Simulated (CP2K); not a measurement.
# GFN2-xTB run of C6H4F2 (1,2-difluorobenzene)

Aim: the energy difference between two shapes of C6H4F2 (1,2-difluorobenzene) at GFN2-xTB, from 2 runs. 

Program for the calculation: CP2K 2026.2.

4 further runs of the same task are left out: 3 that didn't finish, 1 set aside as unsound or not needed.

## Step 1: The structure to begin with

The species is C6H4F2 (12 atoms), meant as a singlet with charge 0. SMILES: `Fc1ccccc1F`. Geometry: relaxed at GFN2-xTB.

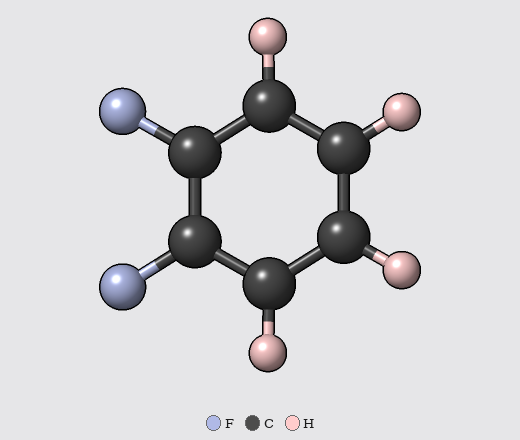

The structure, seen from a chosen angle (fluorine light blue, carbon dark grey, hydrogen pink).

## Step 2: Energy and forces at GFN2-xTB

run.inp reads:

```
&GLOBAL
   PROJECT_NAME run
   RUN_TYPE ENERGY_FORCE
   PRINT_LEVEL MEDIUM
&END GLOBAL
&FORCE_EVAL
   METHOD QUICKSTEP
   &DFT
      CHARGE 0
      MULTIPLICITY 1
      # Quickstep
      &QS
         METHOD XTB
         EPS_DEFAULT 1.0E-10
         &XTB
            GFN_TYPE TBLITE
            &TBLITE
               METHOD GFN2
            &END TBLITE
            CHECK_ATOMIC_CHARGES F
         &END XTB
      &END QS
      &POISSON
         PERIODIC NONE
         POISSON_SOLVER ANALYTIC
      &END POISSON
      &SCF
         SCF_GUESS ATOMIC
         EPS_SCF 1.0E-06
         MAX_SCF 150
         ADDED_MOS 8
         &DIAGONALIZATION
            ALGORITHM STANDARD
         &END DIAGONALIZATION
         &MIXING
            METHOD DIRECT_P_MIXING
            ALPHA 0.4
         &END MIXING
         &SMEAR ON
            METHOD FERMI_DIRAC
            ELECTRONIC_TEMPERATURE [K] 300
         &END SMEAR
      &END SCF
      # extra output
      &PRINT
         &MOMENTS
            PERIODIC F
            REFERENCE COM
            MAX_MOMENT 1
         &END MOMENTS
         &MO ON
            ENERGIES T
            OCCUPATION_NUMBERS T
            NDIGITS 6
            &EACH
               QS_SCF 0
            &END EACH
            ADD_LAST NUMERIC
         &END MO
         &HIRSHFELD OFF
         &END HIRSHFELD
      &END PRINT
   &END DFT
   # atoms, cell and kinds
   &SUBSYS
      &CELL
         ABC [angstrom] 15.4 16.4 16.4
         PERIODIC NONE
      &END CELL
      &COORD
         SCALED T
         F    0.53553084   0.42763537   0.63540000
         C    0.51814968   0.46665000   0.56520915
         C    0.56212500   0.53777683   0.54654329
         C    0.54411916   0.57786098   0.47420366
         C    0.48259448   0.54705610   0.42091524
         C    0.43847890   0.47589329   0.43949207
         C    0.45639058   0.43576646   0.51174024
         F    0.41362955   0.36666402   0.52987866
         H    0.60971461   0.56070793   0.58895732
         H    0.57839838   0.63333598   0.45962805
         H    0.46868604   0.57841037   0.36460000
         H    0.39028539   0.45080183   0.39893232
      &END COORD
   &END SUBSYS
   &PRINT
      &FORCES ON
      &END FORCES
   &END PRINT
&END FORCE_EVAL
```

Launch:

```console
$ OMP_NUM_THREADS=1 cp2k.psmp -i run.inp -o run.out
```

Standard output:

```text
CP2K| version string:                                       CP2K version 2026.2
[...]
 GLOBAL| Method name                                                        CP2K
[...]
 GLOBAL| Run type                                                   ENERGY_FORCE
[...]
                             - Atoms:                                         12
[...]
                             - Spherical basis functions:                     36
[...]
 Number of electrons:                                                         42
[...]
  *** SCF run converged in    12 steps ***
[...]
  Fermi energy:                                                -0.28855328405231
[...]
 TB_DIPOLE| Moment [Debye]          0.60148142       2.73211826      -2.23153247
 TB_DIPOLE| Derivative [a.u.]       0.00000000       0.00000000       0.00000000
[...]
 ENERGY| Total FORCE_EVAL ( QS ) energy [hartree]            -24.331724340612421
 FORCES| Atomic forces [hartree/bohr]
 FORCES|   Atom     x               y               z               |f|
 FORCES|      1 -8.61649299E-07  4.27052547E-05 -3.90229555E-05   5.78556158E-05
 FORCES|      2 -2.05536360E-05  2.75368687E-05 -2.52776379E-05   4.26578254E-05
 FORCES|      3 -8.54103196E-05  4.84253918E-05 -4.06619589E-05   1.06270109E-04
 FORCES|      4  1.61434107E-04  1.90297418E-05  2.11243292E-04   2.66546114E-04
 FORCES|      5 -1.45444031E-04 -1.18639284E-04 -3.28381955E-05   1.90545514E-04
 FORCES|      6  7.83025834E-05  5.64306565E-05  4.03419411E-05   1.04609683E-04
 FORCES|      7 -8.64122492E-05 -1.69210789E-04  2.04990250E-06   1.90009395E-04
 FORCES|      8  2.66048969E-05  5.51843652E-05 -2.20614770E-05   6.51140804E-05
 FORCES|      9  1.33004010E-04  1.43030171E-05  6.33934195E-05   1.48031647E-04
 FORCES|     10 -3.72061811E-05 -3.37048320E-06 -5.88618192E-05   6.97163813E-05
 FORCES|     11  5.27426312E-06  4.45714150E-05 -5.99316937E-05   7.48748075E-05
 FORCES|     12 -2.87317942E-05 -1.69661546E-05 -3.83728178E-05   5.08511509E-05
 FORCES| Sum    -1.30073768E-16  1.04320578E-17 -6.75864529E-17
[...]
```

Wall time 0.82 s (1 thread of Intel Xeon 6975P-C (Granite Rapids), shared host); peak memory 0.19 GiB.

## Step 3: The distorted shape, same level

calc.inp reads:

```
&GLOBAL
 PROJECT_NAME calc
 RUN_TYPE ENERGY_FORCE
 PRINT_LEVEL MEDIUM
&END

&FORCE_EVAL
 METHOD QUICKSTEP
 &DFT
  CHARGE 0
  MULTIPLICITY 1
  &QS
   METHOD XTB
   EPS_DEFAULT 1.0E-10
   &XTB
    GFN_TYPE TBLITE
    &TBLITE
     METHOD GFN2
    &END
    CHECK_ATOMIC_CHARGES F
   &END
  &END
  &POISSON
   PERIODIC NONE
   POISSON_SOLVER ANALYTIC
  &END
  &SCF
   SCF_GUESS ATOMIC
   EPS_SCF 1.0E-06
   MAX_SCF 150
   ADDED_MOS 8
   &DIAGONALIZATION
    ALGORITHM STANDARD
   &END
   &MIXING
    METHOD DIRECT_P_MIXING
    ALPHA 0.4
   &END
   &SMEAR ON
    METHOD FERMI_DIRAC
    ELECTRONIC_TEMPERATURE [K] 300
   &END
  &END
  &PRINT
   &MOMENTS
    PERIODIC F
    REFERENCE COM
    MAX_MOMENT 1
   &END
   &MO ON
    ENERGIES T
    OCCUPATION_NUMBERS T
    NDIGITS 6
    &EACH
     QS_SCF 0
    &END
    ADD_LAST NUMERIC
   &END
   &HIRSHFELD OFF
   &END
  &END
 &END
 &SUBSYS
  &CELL
   ABC [angstrom] 15.3 16.5 16.5
   PERIODIC NONE
  &END
  &COORD
   SCALED T
   F    0.53410882   0.43830630   0.63709242
   C    0.51086693   0.46134982   0.55783497
   C    0.56679882   0.53558958   0.54308309
   C    0.53853235   0.57922133   0.47229661
   C    0.48352281   0.54535861   0.41578085
   C    0.45034261   0.47211109   0.44746036
   C    0.45486118   0.43614467   0.50696388
   F    0.41636144   0.36493794   0.52349121
   H    0.60928261   0.55754164   0.58982861
   H    0.58926908   0.63506206   0.45294915
   H    0.46750471   0.57814479   0.36290758
   H    0.39071739   0.45364473   0.39624327
  &END
 &END
 &PRINT
  &FORCES ON
  &END
 &END
&END
```

Launch:

```console
$ OMP_NUM_THREADS=1 cp2k.psmp -i calc.inp -o calc.out
```

Standard output:

```text
CP2K| version string:                                       CP2K version 2026.2
[...]
 GLOBAL| Method name                                                        CP2K
[...]
 GLOBAL| Run type                                                   ENERGY_FORCE
[...]
                             - Atoms:                                         12
[...]
                             - Spherical basis functions:                     36
[...]
 Number of electrons:                                                         42
[...]
  *** SCF run converged in    14 steps ***
[...]
  Fermi energy:                                                -0.31442367553359
[...]
 TB_DIPOLE| Moment [Debye]          0.45902193       2.65630386      -2.46725216
 TB_DIPOLE| Derivative [a.u.]       0.00000000       0.00000000       0.00000000
[...]
 ENERGY| Total FORCE_EVAL ( QS ) energy [hartree]            -24.163217515489961
 FORCES| Atomic forces [hartree/bohr]
 FORCES|   Atom     x               y               z               |f|
 FORCES|      1 -1.91890167E-02 -1.57695766E-02 -2.47533729E-02   3.50660431E-02
 FORCES|      2  1.82995651E-01  1.25219937E-01  1.50462555E-01   2.67967202E-01
 FORCES|      3 -8.34225320E-02 -3.06922961E-02 -3.81441287E-02   9.67280230E-02
 FORCES|      4  9.42288688E-02  2.87134225E-02  8.90743982E-03   9.89084568E-02
 FORCES|      5  1.65393180E-02 -6.97273414E-03  5.53187400E-02   5.81578116E-02
 FORCES|      6 -1.28310595E-01  1.96278330E-01 -4.44873786E-01   5.02893107E-01
 FORCES|      7 -2.98673068E-02 -2.34657259E-01  2.53248518E-01   3.46541336E-01
 FORCES|      8 -2.11615725E-02 -1.70065999E-02 -2.04638826E-03   2.72254347E-02
 FORCES|      9  1.03050154E-04 -2.05736413E-03 -3.54874418E-03   4.10328548E-03
 FORCES|     10 -4.59835221E-02 -3.81037529E-02  1.74118635E-02   6.22057335E-02
 FORCES|     11 -7.75841038E-03 -4.00923379E-03 -1.18138129E-02   1.46912580E-02
 FORCES|     12  4.18260676E-02 -9.42873677E-04  3.98311156E-02   5.77652726E-02
 FORCES| Sum    -9.71445147E-17 -1.47343075E-16  2.42861287E-16
[...]
```

Wall time 0.82 s (1 thread of Intel Xeon 6975P-C (Granite Rapids), shared host); peak memory 0.19 GiB.

## Step 4: Summary of results

Level: GFN2-xTB.

| quantity | value |
| --- | --- |
| first shape: total energy | -24.33172 Eh |
| first shape: dipole moment (from atomic charges alone) | 3.58 D |
| first shape: HOMO energy | -11.51 eV |
| first shape: LUMO energy | -6.97 eV |
| first shape: HOMO–LUMO gap | 4.53 eV |
| first shape: largest force on an atom | 0.014 eV/Å |
| distorted shape: total energy | -24.16322 Eh |
| distorted shape: dipole moment (from atomic charges alone) | 3.65 D |
| distorted shape: HOMO energy | -11.51 eV |
| distorted shape: LUMO energy | -7.68 eV |
| distorted shape: HOMO–LUMO gap | 3.83 eV |
| distorted shape: largest force on an atom | 25.860 eV/Å |
| energy change with the atoms displaced | 4.585 eV |

In words: With the atoms displaced the energy rises by 4.59 eV (106 kcal/mol). The dipole (first shape) comes from point charges on the atoms alone, without atomic dipoles, so it is partial. The dipole (distorted shape) comes from point charges on the atoms alone, without atomic dipoles, so it is partial.
